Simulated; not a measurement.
# Amorphous Ga2O3: valence band and core levels, part 2 of 7

Wanted: XPS lines and valence band of amorphous Ga2O3, from a random start taken through short hot and cool dynamics.

DFT, PBE, plane-wave PAW, default files, scalar-relativistic.

So far: The structure; Relaxation.

## 3. Dynamics at 3000 K

A short run with the thermostat set to 3000 K, starting from rest and too brief to equilibrate, lets the random network rearrange; the cutoff and mesh are cut down, since only a plausible structure is wanted. It starts from the last accepted geometry of the run before, which hadn't met its force target.

input.yaml reads:

```yaml
crystal:
  lattice:
    - [7.7740536044, 0.0, 0.0]
    - [0.0, 7.7740536044, 0.0]
    - [0.0, 0.0, 7.7740536044]
  atoms:
    - { symbol: Ga, position: [0.64340063, 0.8227067, 0.78200734] }
    - { symbol: Ga, position: [0.29729998, 0.23565415, 0.77172995] }
    - { symbol: Ga, position: [0.04090106, 0.78165617, 0.88480584] }
    - { symbol: Ga, position: [0.53991009, 0.26801835, 0.26014691] }
    - { symbol: Ga, position: [0.28870395, 0.52120029, 0.45471528] }
    - { symbol: Ga, position: [0.60634635, 0.91774232, 0.22109894] }
    - { symbol: Ga, position: [0.35147378, 0.59897374, 0.04304485] }
    - { symbol: Ga, position: [0.83041709, 0.6254661, 0.47950724] }
    - { symbol: Ga, position: [0.56545121, 0.37990168, 0.70396453] }
    - { symbol: Ga, position: [0.88255231, 0.15510981, 0.94099158] }
    - { symbol: Ga, position: [0.17811171, 0.90501396, 0.62434841] }
    - { symbol: Ga, position: [0.73995026, 0.52958562, 1.01571438] }
    - { symbol: Ga, position: [0.92454058, 0.19962173, 0.56895993] }
    - { symbol: Ga, position: [0.08505846, -0.10011637, 0.27415144] }
    - { symbol: Ga, position: [1.04786285, 0.3174115, 0.22895559] }
    - { symbol: Ga, position: [0.33277594, 1.00910341, -0.01082974] }
    - { symbol: O, position: [0.17430495, 0.25958761, 0.46405893] }
    - { symbol: O, position: [0.21259051, 0.80291741, 0.07353873] }
    - { symbol: O, position: [0.51673955, 0.4197253, 0.45366615] }
    - { symbol: O, position: [0.71646715, 0.58591222, 0.77954068] }
    - { symbol: O, position: [0.83873733, 0.92089859, 0.88076779] }
    - { symbol: O, position: [0.58492818, 0.79299067, 0.43682423] }
    - { symbol: O, position: [0.91836452, 0.38136153, 0.02910271] }
    - { symbol: O, position: [0.72670955, 0.12383192, 0.19444463] }
    - { symbol: O, position: [0.76701606, 0.69531152, 0.19199726] }
    - { symbol: O, position: [0.73447011, 0.20895894, 0.73018071] }
    - { symbol: O, position: [0.51997558, 0.81775858, -0.00103125] }
    - { symbol: O, position: [1.05736691, 0.19513642, 0.7727859] }
    - { symbol: O, position: [0.23403672, 0.47221118, 0.21616033] }
    - { symbol: O, position: [0.53200804, 0.43476945, 0.07857342] }
    - { symbol: O, position: [-0.02989174, 0.9730441, 0.48373168] }
    - { symbol: O, position: [0.2980629, 0.12657348, 0.53208264] }
    - { symbol: O, position: [0.34030625, 0.60875075, 0.79486421] }
    - { symbol: O, position: [0.52703316, 0.89642474, 0.58418416] }
    - { symbol: O, position: [0.21602359, 0.50094149, 0.70094822] }
    - { symbol: O, position: [0.06463578, 0.09669679, 0.12616906] }
    - { symbol: O, position: [0.95027245, 0.72383229, 0.14741486] }
    - { symbol: O, position: [0.21844768, 0.75709537, 0.43400961] }
    - { symbol: O, position: [0.89060796, 0.3815806, 0.40935079] }
    - { symbol: O, position: [0.40061159, 0.06907992, 0.21762623] }
kpoints:
  mp_grid: { grid: [1, 1, 1] }
scf:
  occupations: { method: fermi_dirac, width: 0.1 }
  n_extra_bands: 26
hamiltonian:
  xc: pbe
  pseudopotentials: { kind: paw }
output:
  forces: true
basis:
  ecutwfc: 320
md:
  timestep: 1.5
  n_steps: 150
  ensemble: nvt_langevin
  temperature: 3000
  seed: 2
```

Run with:

```
$ dft run input.yaml --threads 8 --pin off --max-ram 40960MiB --backend cuda --events-out ev --progress --plain --runs-dir out
```

Numbers of over 12 decimals in the logs are rounded to 6 here.

The program printed:

```text
Warning: md: disabling space-group detection — thermal motion breaks the input geometry's symmetry, so no spatial operation reduces the k-mesh or symmetrises the density; time reversal is kept, so that k and −k are solved as one point where they differ and the mesh holds both, and exact exchange and, on two spinor components, a DFT+U term hold to it where the run has them: on two components no moment then forms, and  [...]
[...]
Crystal: 40 atoms, lattice volume = 469.832 Å³
Basis set: ecut = 320 eV, 6043 PW (Γ), exchange–correlation on 96×96×96 points (8 copies of the dense FFT grid, shifted against one another)
Bands: 202, of which v1, the nominal top of the filled ones, is band 176 counted from 1 (175 counted from 0)
Symmetry: 1 space group operations
k-points: 1
[...]
SCF iter   1: F=—  HF=-74129.648959 eV  |F-HF|=—  |Δ(HF+E_count)|=         —  Δρ=1.48e-2  dr2=5.16e-1  ethr=1.77e-3  ⟨swp⟩=5.0  Hψ=665  notcnv=0  defer=4
[...]
SCF iter   2: F=—  HF=-74129.571340 eV  |F-HF|=—  |Δ(HF+E_count)|=   7.76e-2  Δρ=6.10e-3  dr2=7.53e-2  ethr=1.47e-4  ⟨swp⟩=2.0  Hψ=424  notcnv=0  defer=11
[...]
SCF iter  12: F=-74129.585048 eV  HF=-74129.585048 eV  |F-HF|=1.47e-9  |Δ(HF+E_count)|=   1.31e-8  Δρ=1.22e-6  dr2=8.42e-9  ethr=1.14e-11  ⟨swp⟩=4.0  Hψ=609  notcnv=0
SCF 1 converged in 12 iterations: F = -74129.585048 eV  dr2 = 8.42e-9
[...]
md step     0: t =     0.00 fs  T =     0.0 K  F+E_penalty+E_count = -74129.58504802 eV  E_kin = 0.000000 eV  (12 SCF iters)
[...]
SCF 2 converged in 8 iterations: F = -74129.583500 eV  dr2 = 4.74e-9
md step     1: t =     1.50 fs  T =   103.2 K  F+E_penalty+E_count = -74129.58350025 eV  E_kin = 0.533471 eV  (8 SCF iters)
[...]
SCF 3 converged in 8 iterations: F = -74129.567486 eV  dr2 = 2.01e-8
md step     2: t =     3.00 fs  T =   195.7 K  F+E_penalty+E_count = -74129.56748571 eV  E_kin = 1.011737 eV  (8 SCF iters)
[... from here on, the SCF cycles and remarks between the steps are left out ...]
md step     4: t =     6.00 fs  T =   316.5 K  F+E_penalty+E_count = -74129.46886417 eV  E_kin = 1.636240 eV  (9 SCF iters)
md step     6: t =     9.00 fs  T =   507.7 K  F+E_penalty+E_count = -74129.27765882 eV  E_kin = 2.624998 eV  (8 SCF iters)
md step     8: t =    12.00 fs  T =   641.3 K  F+E_penalty+E_count = -74128.96980807 eV  E_kin = 3.315852 eV  (8 SCF iters)
md step    10: t =    15.00 fs  T =   756.1 K  F+E_penalty+E_count = -74128.56732262 eV  E_kin = 3.909570 eV  (10 SCF iters)
md step    12: t =    18.00 fs  T =   718.1 K  F+E_penalty+E_count = -74128.11390369 eV  E_kin = 3.712620 eV  (8 SCF iters)
md step    14: t =    21.00 fs  T =   740.5 K  F+E_penalty+E_count = -74127.72922755 eV  E_kin = 3.828924 eV  (8 SCF iters)
md step    16: t =    24.00 fs  T =   759.5 K  F+E_penalty+E_count = -74127.36312078 eV  E_kin = 3.926909 eV  (8 SCF iters)
md step    18: t =    27.00 fs  T =   825.3 K  F+E_penalty+E_count = -74127.00579851 eV  E_kin = 4.267165 eV  (8 SCF iters)
md step    20: t =    30.00 fs  T =   888.1 K  F+E_penalty+E_count = -74126.73229885 eV  E_kin = 4.591716 eV  (10 SCF iters)
md step    22: t =    33.00 fs  T =   976.6 K  F+E_penalty+E_count = -74126.51214298 eV  E_kin = 5.049511 eV  (8 SCF iters)
md step    24: t =    36.00 fs  T =  1062.2 K  F+E_penalty+E_count = -74126.19851013 eV  E_kin = 5.492156 eV  (8 SCF iters)
md step    26: t =    39.00 fs  T =  1116.5 K  F+E_penalty+E_count = -74125.80901095 eV  E_kin = 5.772973 eV  (8 SCF iters)
md step    28: t =    42.00 fs  T =  1209.5 K  F+E_penalty+E_count = -74125.31781164 eV  E_kin = 6.253464 eV  (8 SCF iters)
md step    30: t =    45.00 fs  T =  1276.5 K  F+E_penalty+E_count = -74124.88790051 eV  E_kin = 6.600159 eV  (10 SCF iters)
md step    32: t =    48.00 fs  T =  1301.6 K  F+E_penalty+E_count = -74124.48078026 eV  E_kin = 6.730046 eV  (8 SCF iters)
md step    33: t =    49.50 fs  T =  1316.5 K  F+E_penalty+E_count = -74124.24332951 eV  E_kin = 6.807078 eV  (8 SCF iters)
md step    34: t =    51.00 fs  T =  1313.9 K  F+E_penalty+E_count = -74123.94798063 eV  E_kin = 6.793430 eV  (8 SCF iters)
md step    35: t =    52.50 fs  T =  1307.3 K  F+E_penalty+E_count = -74123.64827673 eV  E_kin = 6.759229 eV  (9 SCF iters)
md step    36: t =    54.00 fs  T =  1185.7 K  F+E_penalty+E_count = -74123.37574029 eV  E_kin = 6.130467 eV  (8 SCF iters)
md step    37: t =    55.50 fs  T =  1229.9 K  F+E_penalty+E_count = -74123.15688366 eV  E_kin = 6.359062 eV  (8 SCF iters)
md step    38: t =    57.00 fs  T =  1290.7 K  F+E_penalty+E_count = -74122.99033000 eV  E_kin = 6.673623 eV  (8 SCF iters)
md step    39: t =    58.50 fs  T =  1365.9 K  F+E_penalty+E_count = -74122.88226222 eV  E_kin = 7.062158 eV  (8 SCF iters)
md step    40: t =    60.00 fs  T =  1326.3 K  F+E_penalty+E_count = -74122.83966784 eV  E_kin = 6.857753 eV  (11 SCF iters)
md step    41: t =    61.50 fs  T =  1369.4 K  F+E_penalty+E_count = -74122.79895141 eV  E_kin = 7.080288 eV  (8 SCF iters)
md step    42: t =    63.00 fs  T =  1410.0 K  F+E_penalty+E_count = -74122.65904413 eV  E_kin = 7.290509 eV  (9 SCF iters)
md step    43: t =    64.50 fs  T =  1347.1 K  F+E_penalty+E_count = -74122.44407207 eV  E_kin = 6.964837 eV  (8 SCF iters)
md step    44: t =    66.00 fs  T =  1316.9 K  F+E_penalty+E_count = -74122.23453007 eV  E_kin = 6.808821 eV  (9 SCF iters)
md step    45: t =    67.50 fs  T =  1302.3 K  F+E_penalty+E_count = -74122.06794676 eV  E_kin = 6.733500 eV  (8 SCF iters)
md step    46: t =    69.00 fs  T =  1302.7 K  F+E_penalty+E_count = -74121.96047333 eV  E_kin = 6.735556 eV  (8 SCF iters)
md step    47: t =    70.50 fs  T =  1272.7 K  F+E_penalty+E_count = -74121.93669299 eV  E_kin = 6.580482 eV  (8 SCF iters)
md step    48: t =    72.00 fs  T =  1341.0 K  F+E_penalty+E_count = -74121.96437410 eV  E_kin = 6.933652 eV  (9 SCF iters)
md step    49: t =    73.50 fs  T =  1410.6 K  F+E_penalty+E_count = -74121.96003323 eV  E_kin = 7.293517 eV  (9 SCF iters)
md step    50: t =    75.00 fs  T =  1433.3 K  F+E_penalty+E_count = -74121.90568382 eV  E_kin = 7.410915 eV  (10 SCF iters)
md step    51: t =    76.50 fs  T =  1485.3 K  F+E_penalty+E_count = -74121.79157136 eV  E_kin = 7.679660 eV  (8 SCF iters)
[...]
SCF iter   1: F=—  HF=-74121.640442 eV  |F-HF|=—  |Δ(HF+E_count)|=         —  Δρ=1.38e-3  dr2=3.62e-3  ethr=6.20e-6  ⟨swp⟩=5.0  Hψ=562  notcnv=0  defer=10
[...]
SCF iter   2: F=—  HF=-74121.640388 eV  |F-HF|=—  |Δ(HF+E_count)|=   5.38e-5  Δρ=1.04e-3  dr2=5.24e-3  ethr=1.03e-6  ⟨swp⟩=2.0  Hψ=411  notcnv=0  defer=10
[...]
SCF iter   5: F=—  HF=-74121.640600 eV  |F-HF|=—  |Δ(HF+E_count)|=   1.50e-4  Δρ=4.85e-5  dr2=8.29e-6  ethr=1.58e-8  ⟨swp⟩=2.0  Hψ=362  notcnv=0  defer=10
[...]
SCF iter   7: F=—  HF=-74121.640600 eV  |F-HF|=—  |Δ(HF+E_count)|=   2.69e-7  Δρ=1.22e-5  dr2=5.49e-7  ethr=5.65e-10  ⟨swp⟩=2.0  Hψ=264  notcnv=0  defer=10
[...]
SCF iter   9: F=-74121.640600 eV  HF=-74121.640600 eV  |F-HF|=3.78e-9  |Δ(HF+E_count)|=   1.42e-8  Δρ=1.82e-6  dr2=9.43e-9  ethr=1.14e-11  ⟨swp⟩=4.0  Hψ=573  notcnv=0
SCF 53 converged in 9 iterations: F = -74121.640600 eV  dr2 = 9.43e-9
md step    52: t =    78.00 fs  T =  1450.5 K  F+E_penalty+E_count = -74121.64060032 eV  E_kin = 7.499460 eV  (9 SCF iters)
[...]
```

It took 33 s on 1 × NVIDIA GB200 with 8 threads of Arm Neoverse V2, shared host; peak memory 1 GiB.

The column dr2 measures how far the density is from self-consistency, as an energy; F and HF (Harris–Foulkes) agree once it is small.

The trajectory, sampled:

| time (fs) | T (K) | potential (meV/atom) |
| --- | --- | --- |
| 0.0 | 0 | 0.0 |
| 15.0 | 756 | 25.4 |
| 30.0 | 888 | 71.3 |
| 45.0 | 1277 | 117.4 |
| 60.0 | 1326 | 168.6 |
| 75.0 | 1433 | 192.0 |
| 90.0 | 1801 | 189.8 |
| 105.0 | 2139 | 238.5 |
| 120.0 | 1944 | 318.4 |
| 135.0 | 2345 | 261.9 |
| 150.0 | 2951 | 207.4 |
| 165.0 | 3229 | 183.9 |
| 180.0 | 2488 | 219.7 |
| 195.0 | 2912 | 183.7 |
| 210.0 | 3240 | 170.5 |
| 225.0 | 2809 | 181.4 |

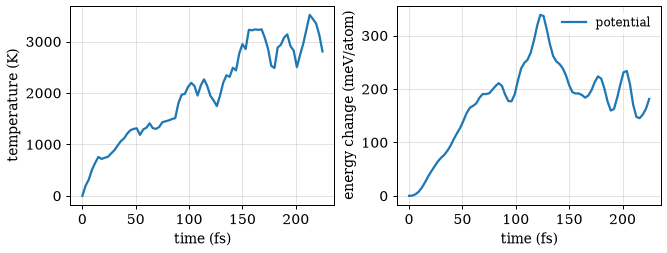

Temperature and energies against time.

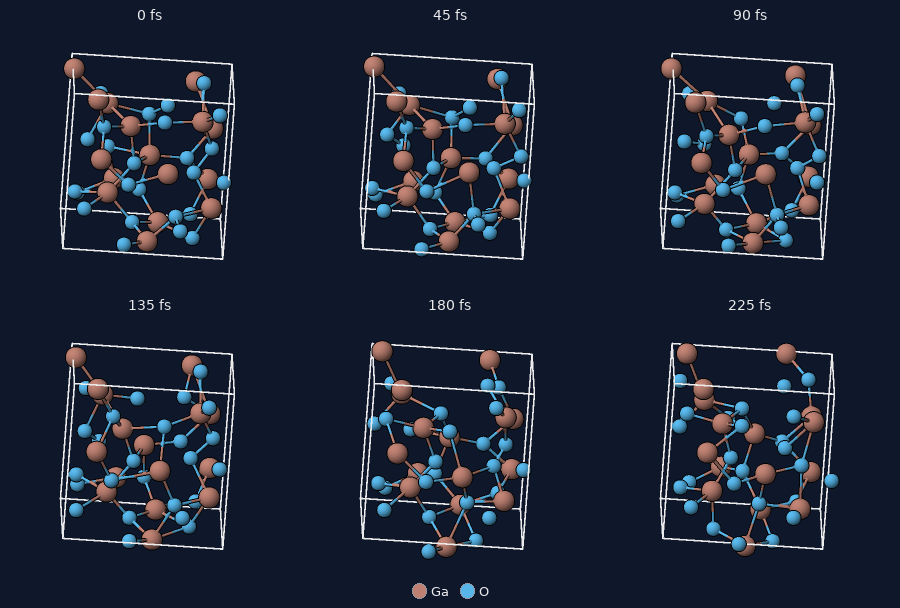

6 frames of the run. Bonds to atoms that aren't drawn are left out.

Mean square displacement at the end: Ga 0.36 Å², O 1.3 Å².

Positions (Å) and forces (eV/Å) at 225.0 fs:

```xyz
40
Lattice="7.774 0.000 0.000 0.000 7.774 0.000 0.000 0.000 7.774" Properties=species:S:1:pos:R:3:forces:R:3 pbc="T T T"
Ga    4.674    6.986    5.514    1.499   -6.279   -0.163
Ga    2.066    1.693    5.598    0.460    1.876   -0.168
Ga   -0.225    5.580    7.585    0.664   -1.824   -4.638
Ga    4.466    2.319    1.692    0.913    1.118   -0.050
Ga    1.837    4.256    4.021    2.974   -0.094   -0.960
Ga    4.680    6.640    1.141    0.038    1.826    0.927
Ga    2.826    4.784    0.517   -2.988   -3.931    3.657
Ga    5.755    4.793    3.040   -0.510    0.239    1.280
Ga    4.647    2.573    5.129   -3.456    0.482   -2.766
Ga    6.779    1.457    7.340    0.424   -0.156    0.480
Ga    1.003    6.978    4.847   -2.148   -0.918    0.085
Ga    5.275    4.088    7.033   -0.575    2.018    0.532
Ga    7.187    1.863    4.281   -1.974   -2.666   -0.106
Ga    0.752   -0.637    2.008    0.409   -0.073    0.410
Ga    8.100    2.808    1.864    1.589    2.231   -2.271
Ga    2.426    8.447    0.166   -1.006    0.015   -1.069
O     0.711    2.959    4.427    1.763   -0.528    1.601
O     2.443    6.498    0.927   -1.796    2.392    2.426
O     4.058    3.119    3.311    1.810   -0.622    0.487
O     6.148    3.470    5.460    0.376   -0.502   -0.077
O     6.146    5.945    6.100   -1.237   -0.935    1.464
O     4.981    6.535    3.387    0.500   -0.589   -1.057
O     7.828    3.693   -0.017   -0.861   -0.265    0.051
O     5.963    1.313    1.184    1.402   -0.529   -0.921
O     4.998    4.618    1.352   -1.739    1.514   -2.472
O     4.467    0.832    5.466   -1.970    3.023    0.117
O     3.567    5.459   -0.850    4.236    1.180   -3.185
O     6.961    0.552    5.726    0.539    2.999    0.732
O     1.849    3.814    2.118    1.592    0.580   -1.895
O     4.145    2.536   -0.282    0.683    2.075    0.633
O    -0.065    7.958    3.419   -3.109    1.052    0.054
O     1.861    0.611    4.132    3.200    0.482    1.163
O     0.902    6.697    6.652    1.105   -0.204   -0.342
O     3.783    5.715    3.896    0.411    1.216    1.540
O     2.988    3.517    5.527   -1.588   -1.107   -0.683
O     0.831    1.298    1.113    0.781   -3.256   -1.941
O     7.045    6.273    1.277   -1.799    1.503    2.691
O     0.790    5.652    3.449    0.292    1.193    1.730
O     6.630    3.287    2.677   -0.535   -1.498    1.895
O     3.566    0.803    1.531   -0.369   -3.038    0.808
```

The pair distribution g(r) has structure finer than the step of the table below, so its rows give means over 0.25 Å, whole bins alone (the curve runs from 0.0340 to 5.41 Å). Peaks (Å: height): O–O 1.599: 0.373, 2.687: 1.82, 3.027: 2.08, 3.231: 1.60, 3.571: 1.12, 4.251: 1.11, 4.932: 1.25; O–Ga 1.803: 4.68, 1.939: 3.81, 4.115: 1.63; Ga–Ga 2.551: 0.825, 2.823: 2.09, 3.027: 2.69, 3.231: 1.49, 3.503: 2.19, 4.251: 1.01, 5.068: 1.27.

From the last frames. Table of pair distribution g(r) by r; means over each step:

| r (Å) | O–O | O–Ga | Ga–Ga |
| --- | --- | --- | --- |
| 1.25 | 0 | 0 | 0 |
| 1.50 | 0.158 | 0.0972 | 0 |
| 1.75 | 0.0499 | 2.66 | 0 |
| 2.00 | 0.0681 | 2.75 | 0 |
| 2.25 | 0.371 | 1.14 | 0 |
| 2.50 | 1.33 | 0.797 | 0.373 |
| 2.75 | 1.65 | 0.532 | 1.22 |
| 3.00 | 1.75 | 0.565 | 1.84 |
| 3.25 | 1.36 | 0.672 | 1.26 |
| 3.50 | 1.02 | 0.870 | 1.75 |
| 3.75 | 0.732 | 0.839 | 1.34 |
| 4.00 | 0.568 | 1.19 | 0.779 |
| 4.25 | 0.975 | 1.31 | 0.889 |
| 4.50 | 0.872 | 1.27 | 0.593 |
| 4.75 | 0.880 | 1.00 | 0.569 |
| 5.00 | 1.18 | 0.956 | 0.985 |
| 5.25 | 1.08 | 1.05 | 1.11 |

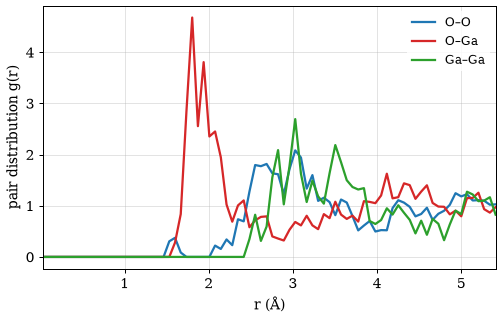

Pair distribution g(r) against r.

Beyond half the shortest lattice vector, 3.9 Å, g(r) counts periodic images.

Numbers from this step:

- free energy: -74122.3289 eV
- energy at zero smearing: -74122.2499 eV
- smearing term TS: 0.1580 eV
- Fermi energy: 8.008 eV
- gap by band count: 0.3752 eV
- symmetry operations: 1

[end of part 2 of 7]

[Logs are printed without paths, hosts, clocks, repeated set-up lines and the standing remarks that a program may print on its own settings, such as how far it seeks lower states.]

[Hosts, paths, dates, database ids (printed as entryN), source tags and the programs' standing remarks are cut or masked in the printed files.]

[Maps of the electrostatic potential energy from the program leave out the sawtooth potential of an applied field or a dipole correction, so their vacuum need not be flat; work functions include it.]
